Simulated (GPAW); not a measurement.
# Charge redistribution in CO₂

CO₂ (space group P4₂/mnm, No. 136); a = 5.154 Å and c = 2.144 Å. The map shows the electron density less that of free, spherical, neutral atoms set at the same places, in a plane through an O atom and its nearest C neighbour. It comes from a PBE density from GPAW (a 550 eV cutoff and 4 × 4 × 9 k-points). The geometry is the one relaxed with PBE. Red marks more electrons than in the free atoms, blue fewer; grey discs hide the 0.56 Å about each nucleus in or near the plane.

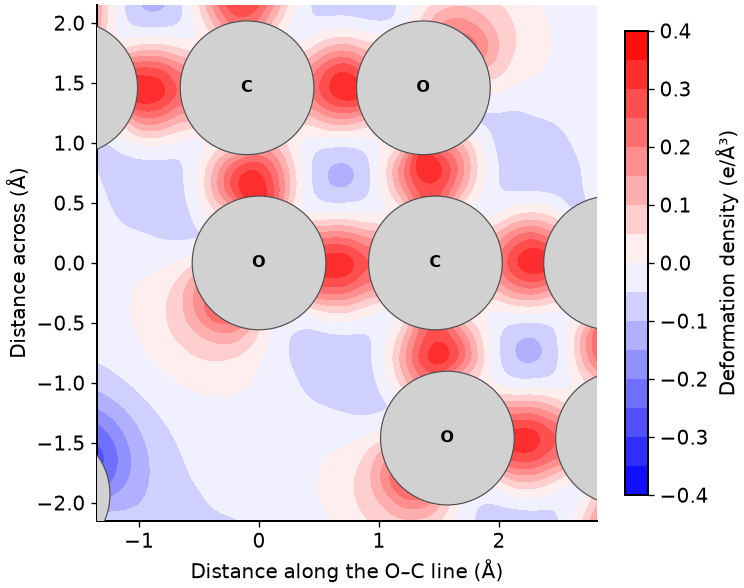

**Does electron density gather or thin out halfway between O and C?** It gathers: the map stands at 0.371 e/Å³ there.

**How far apart are O and C?** 1.47 Å, read along the horizontal axis.

This pile-up between the nuclei is the sign of a covalent bond. Summed over the region nearest to each atom, the charges are O −0.14 e and C +0.28 e (positive: electrons lost). Whether CO₂ takes this structure at room conditions isn't tested here.

Values given without a source come from calculations.

The run (GPAW, SCF and density, PBE, CO2, 6 atoms, k-mesh 9×4×4, cutoff 550 eV) took 15 s on 4 MPI ranks of Arm Neoverse N1, shared host.
